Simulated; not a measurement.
# The I–V curve of a NbC/WS2/TaN junction, part 2 of 6

Wanted: I(V) for NbC/WS2/TaN. The lower electrode is NbC rock salt(111), the upper one TaN rock salt(111); the barrier is WS2 2H layers (two layers in the relaxed core). In the first transport cell, after relaxation, the nearest pair of electrode and barrier is C–S at 3.21 Å, at a slant, too long for a bond, at the lower face and Ta–S at 2.47 Å, along the normal, at the upper one. A gap without bonds adds to the barrier. All share a net of side 3.182 Å, which strains the lower electrode by +0.0 %, the upper one by +1.8 % and the barrier by +0.4 %, against typed lattice constants near PBE's. The first steps treat the bulk electrodes alone.

PBE+D3(BJ) DFT, plane waves, PAW files (the session's first sound run).

So far: The structure; The strained electrode, electrode NbC rock salt(111).

## 3. The strained electrode, electrode TaN rock salt(111)

System of this step: TaN. It takes space group R-3m (No. 166, trigonal). Conventional cell: a = 3.182 Å, b = 3.182 Å, c = 7.559 Å, α = 90.00°, β = 90.00°, γ = 120.00°. Nearest to Ta lie 6 N at 2.23 Å. Nearest to N lie 6 Ta at 2.23 Å. Farther neighbours and most contacts between anions are not listed.

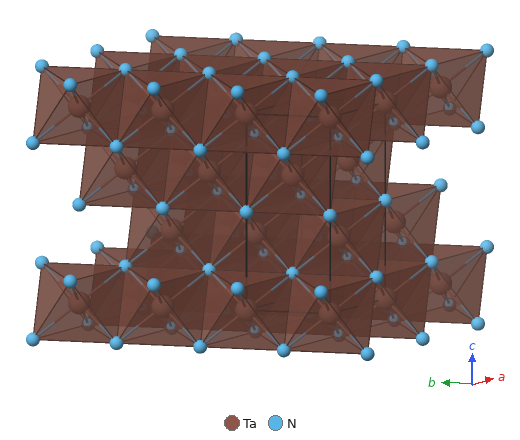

The cell of this step (tantalum brown, nitrogen blue). 2×3×1 cells are drawn. Some periodic images of atoms are drawn too.

The electrode is held to the junction's net and relaxed along the normal; its spacing is used for the ideal lead layers.

File input.yaml:

```yaml
crystal:
  lattice:
    - [3.182, 0.0, 0.0]
    - [-1.591, 2.7556928348, 0.0]
    - [0.0, 0.0, 7.558636315]
  atoms:
    - { symbol: Ta, position: [0.0, 0.0, 0.0] }
    - { symbol: "N", position: [0.3333333333, 0.6666666667, 0.1666666667] }
    - { symbol: Ta, position: [0.6666666667, 0.3333333333, 0.3333333333] }
    - { symbol: "N", position: [0.0, 0.0, 0.5] }
    - { symbol: Ta, position: [0.3333333333, 0.6666666667, 0.6666666667] }
    - { symbol: "N", position: [0.6666666667, 0.3333333333, 0.8333333333] }
kpoints:
  mp_grid: { grid: [12, 12, 4] }
scf:
  occupations: { method: fermi_dirac, width: 0.1 }
  max_iter: 150
hamiltonian:
  xc: pbe
  dispersion: d3bj
relax:
  f_tol: 0.01
  max_steps: 40
  cell: { fix: [a, b, angles] }
```

Run with:

```sh
$ dft run input.yaml --threads 4 --pin off --max-ram 16384MiB --backend cpu --events-out ev --progress --plain --runs-dir out
```

Numbers of over 12 decimals in the logs are rounded to 6 here.

The program printed:

```text
[...]
Crystal: 6 atoms, lattice volume = 66.279 Å³
Basis set: ecut = 420 eV, 1321 PW (Γ), exchange–correlation on 48×48×108 points (8 copies of the dense FFT grid, shifted against one another)
Bands: 33, of which v1, the nominal top of the filled ones, is band 27 counted from 1 (26 counted from 0)
Symmetry: 36 space group operations
[...]
k-points: 69 of 576
[...]
SCF iter   1: F=—  HF=-30956.467367 eV  |F-HF|=—  |Δ(HF+E_count)|=         —  Δρ=1.90e-3  dr2=7.94e-4  ethr=1.77e-3  ⟨swp⟩=5.4  Hψ=20012  notcnv=0  defer=11
automatic band count: the SCF goes on with 39 bands, as 33 were too few: the levels above may hold too much charge
[...]
SCF iter   2: F=—  HF=-30956.467425 eV  |F-HF|=—  |Δ(HF+E_count)|=   5.73e-5  Δρ=1.14e-3  dr2=3.33e-4  ethr=1.47e-6  ⟨swp⟩=2.0  Hψ=5121  notcnv=0  defer=11
[...]
SCF iter   6: F=-30956.467805 eV  HF=-30956.467805 eV  |F-HF|=3.89e-10  |Δ(HF+E_count)|=   2.01e-8  Δρ=1.51e-6  dr2=6.80e-10  ethr=6.40e-11  ⟨swp⟩=2.0  Hψ=8156  notcnv=0
SCF 1 converged in 6 iterations: F = -30956.467805 eV  dr2 = 6.80e-10
[...]
relax step   1: F+E_penalty+E_count = -30956.46780537 eV  Δ(F+E_penalty+E_count) = +0.000e0 eV  max|allowed force component| = 2.985e-27 eV/Å  Δτ_max = 0.0000 Å  P = -14.592 GPa  Ω = 66.279 Å³  fix = [a, b, alpha, beta, gamma]  reactions: a -15.908, b -15.908 GPa  (6 SCF iters, dr2 threshold 1.00e-7 eV, accepted)
Crystal: 6 atoms, lattice volume = 63.335 Å³
Basis set: ecut = 420 eV, 1225 PW (Γ), exchange–correlation on 48×48×108 points (8 copies of the dense FFT grid, shifted against one another)
Bands: 39, of which v1, the nominal top of the filled ones, is band 27 counted from 1 (26 counted from 0)
[...]
SCF iter   6: F=-30956.516291 eV  HF=-30956.516291 eV  |F-HF|=2.31e-9  |Δ(HF+E_count)|=   3.03e-8  Δρ=2.78e-6  dr2=4.86e-9  ethr=3.00e-10  ⟨swp⟩=2.0  Hψ=8801  notcnv=0
SCF 2 converged in 6 iterations: F = -30956.516291 eV  dr2 = 4.86e-9
relax step   2: F+E_penalty+E_count = -30956.51629142 eV  Δ(F+E_penalty+E_count) = -4.849e-2 eV  max|allowed force component| = 1.725e-25 eV/Å  Δτ_max = 0.0000 Å  P = +0.045 GPa  Ω = 63.335 Å³  energy of the carried Pulay correction = +9.018e-3 eV  fix = [a, b, alpha, beta, gamma]  reactions: a -4.060, b -4.060 GPa  (6 SCF iters, dr2 threshold 6.00e-7 eV, accepted)
Crystal: 6 atoms, lattice volume = 64.537 Å³
Basis set: ecut = 420 eV, 1297 PW (Γ), exchange–correlation on 48×48×108 points (8 copies of the dense FFT grid, shifted against one another)
[...]
SCF iter   6: F=-30956.541672 eV  HF=-30956.541672 eV  |F-HF|=5.13e-10  |Δ(HF+E_count)|=   1.47e-9  Δρ=1.20e-6  dr2=9.42e-10  ethr=5.83e-11  ⟨swp⟩=2.0  Hψ=7534  notcnv=0
SCF 3 converged in 6 iterations: F = -30956.541672 eV  dr2 = 9.42e-10
relax step   3: F+E_penalty+E_count = -30956.54167216 eV  Δ(F+E_penalty+E_count) = -2.538e-2 eV  max|allowed force component| = 3.575e-27 eV/Å  Δτ_max = 0.0000 Å  P = -6.381 GPa  Ω = 64.537 Å³  energy of the carried Pulay correction = +5.286e-3 eV  fix = [a, b, alpha, beta, gamma]  reactions: a -9.364, b -9.364 GPa  (6 SCF iters, dr2 threshold 6.00e-7 eV, accepted)
[...]
relax step   4: F+E_penalty+E_count = -30956.54192460 eV  Δ(F+E_penalty+E_count) = -2.524e-4 eV  max|allowed force component| = 1.980e-26 eV/Å  Δτ_max = 0.0000 Å  P = -6.088 GPa  Ω = 64.480 Å³  energy of the carried Pulay correction = +5.462e-3 eV  fix = [a, b, alpha, beta, gamma]  reactions: a -9.127, b -9.127 GPa  (6 SCF iters, dr2 threshold 4.27e-7 eV, accepted)
[...]
relax step   5: F+E_penalty+E_count = -30956.53767387 eV  Δ(F+E_penalty+E_count) = +4.251e-3 eV  max|allowed force component| = 5.925e-26 eV/Å  Δτ_max = 0.0000 Å  P = -6.199 GPa  Ω = 64.480 Å³  fix = [a, b, alpha, beta, gamma]  reactions: a -9.194, b -9.194 GPa  stress off target by 2.10e-1 GPa on what of the cell is left free  SCF on the basis re-selected at this cell (its energy is not comparable with the rows above)  (9 SCF iters)
[...]
relax step   6: F+E_penalty+E_count = -30956.53778592 eV  Δ(F+E_penalty+E_count) = -1.121e-4 eV  max|allowed force component| = 1.200e-26 eV/Å  Δτ_max = 0.0000 Å  P = -6.046 GPa  Ω = 64.450 Å³  energy of the carried Pulay correction = +9.245e-5 eV  fix = [a, b, alpha, beta, gamma]  reactions: a -9.070, b -9.070 GPa  (6 SCF iters, dr2 threshold 1.11e-7 eV, accepted)
[...]
SCF iter   1: F=—  HF=-30956.537666 eV  |F-HF|=—  |Δ(HF+E_count)|=         —  Δρ=4.13e-6  dr2=1.44e-9  ethr=4.57e-8  ⟨swp⟩=3.2  Hψ=17570  notcnv=0
eigensolver tolerance schedule: the retry pair's looser diagonalisation over-reported the residual by 17202.22 of it (diagonalisation noise at 0.34 of the residual, at the tolerance the schedule requests for it); recorded, not acted on — ethr = c·dr2/N_el stays at c = 1.0e-1
[...]
SCF iter   2: F=—  HF=-30956.537666 eV  |F-HF|=—  |Δ(HF+E_count)|=   1.05e-7  Δρ=2.22e-6  dr2=4.03e-10  ethr=2.66e-12  ⟨swp⟩=3.1  Hψ=6000  notcnv=0
[...]
SCF iter   7: F=-30956.537666 eV  HF=-30956.537666 eV  |F-HF|=7.28e-12  |Δ(HF+E_count)|=  1.46e-11  Δρ=1.71e-9  dr2=1.52e-15  ethr=1.00e-12  ⟨swp⟩=1.6  Hψ=5715  notcnv=0
SCF 7 converged in 7 iterations: F = -30956.537666 eV  dr2 = 1.52e-15
relax step   7: F+E_penalty+E_count = -30956.53766597 eV  Δ(F+E_penalty+E_count) = +1.199e-4 eV  max|allowed force component| = 3.321e-26 eV/Å  Δτ_max = 0.0000 Å  P = -6.048 GPa  Ω = 64.450 Å³  fix = [a, b, alpha, beta, gamma]  reactions: a -9.070, b -9.070 GPa  stress off target by 2.33e-3 GPa on what of the cell is left free  SCF on the basis re-selected at this cell (its energy is not comparable with the rows above)  (7 SCF iters)
[...]
SCF converged after 7 iterations
Free energy (F): -30956.537666 eV
[...]
Internal energy: -30956.452317 eV  (E = F + TS)
E sigma→0 (E₀):  -30956.494991 eV
Entropy (-TS):   -0.085349 eV (-14.225 meV/atom)
Fermi energy:    21.452700 eV
[...]
--- Stress (GPa, compression-positive) ---
       -9.070462      -0.000000       0.000000
        0.000000      -9.070462       0.000000
       -0.000000       0.000000      -0.002328
  P = ⅓ Tr σ = -6.0478 GPa (-60.478 kbar)
--- Relaxed structure (5 steps of the walk, 5 accepted, 2 SCFs on fresh bases) ---
[...]
cell:  # Å, volume = 64.4496 Å³
    - [3.182000, 0, 0]
    - [-1.591000, 2.755693, 0]
    - [0, 0, 7.350028]
  atoms:
    - { symbol: Ta, position: [0, 0, 0] }
    - { symbol: N, position: [0.333333, 0.666667, 0.166667] }
    - { symbol: Ta, position: [0.666667, 0.333333, 0.333333] }
    - { symbol: N, position: [0, 0, 0.500000] }
    - { symbol: Ta, position: [0.333333, 0.666667, 0.666667] }
    - { symbol: N, position: [0.666667, 0.333333, 0.833333] }
```

Wall time 15 s (4 threads of Arm Neoverse V1, shared host); peak memory 0.47 GiB; 55 s of CPU time.

Step by step:

```csv
step,energy less that of the first step (eV),largest force component (eV/Å),pressure (GPa),volume (Å³)
1,0.0000,0.0000,-14.59,66.28
2,-0.0485,0.0000,0.04,63.33
3,-0.0739,0.0000,-6.38,64.54
4,-0.0741,0.0000,-6.09,64.48
5*,-0.0699,0.0000,-6.20,64.48
6,-0.0700,0.0000,-6.05,64.45
7*,-0.0699,0.0000,-6.05,64.45
```

Relaxation steps marked * repeat the geometry before them on a plane-wave basis chosen anew for their cell, so energy and pressure can jump there.

The run keeps the 36 symmetry operations that it works with, so distortions that break them were not tested.

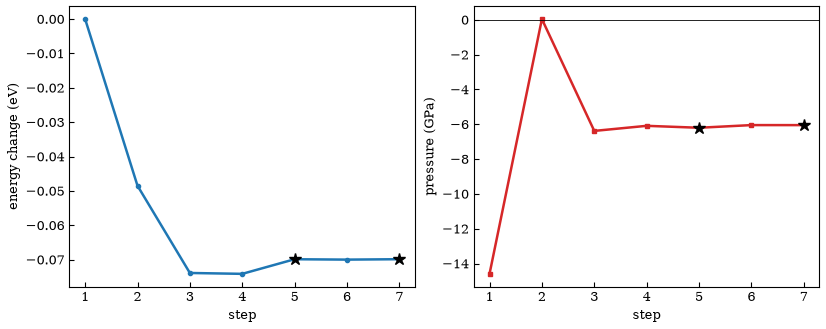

Energy and pressure along the relaxation. Stars mark steps on a basis chosen anew.

```csv
"conventional cell, symmetrised",before,after,change
a (Å),3.182,3.182,-0.0 %
b (Å),3.182,3.182,-0.0 %
c (Å),7.559,7.350,-2.8 %
volume (Å³/atom),11.05,10.74,-2.8 %
```

Final coordinates:

```xyz
6
Lattice="3.1820 0.0000 0.0000 -1.5910 2.7557 0.0000 0.0000 0.0000 7.3500" Properties=species:S:1:pos:R:3 pbc="T T T"
Ta    0.0000    0.0000    0.0000
N     0.0000    1.8371    1.2250
Ta    1.5910    0.9186    2.4500
N     0.0000    0.0000    3.6750
Ta    0.0000    1.8371    4.9000
N     1.5910    0.9186    6.1250
```

Numbers from this step:

```yaml
free_energy: -30956.5377 eV
fermi_energy: 21.45 eV
pressure: -6.048 GPa
```

The cell shrank by 2.8 % in volume.

(Part 2 of 6 ends here.)

[Logs are printed without paths, hosts, clocks, repeated set-up lines and the standing remarks that a program may print on its own settings, such as how far it seeks lower states.]

[Hosts, paths, dates, database ids (printed as entryN), source tags and the programs' standing remarks are cut or masked in the printed files.]
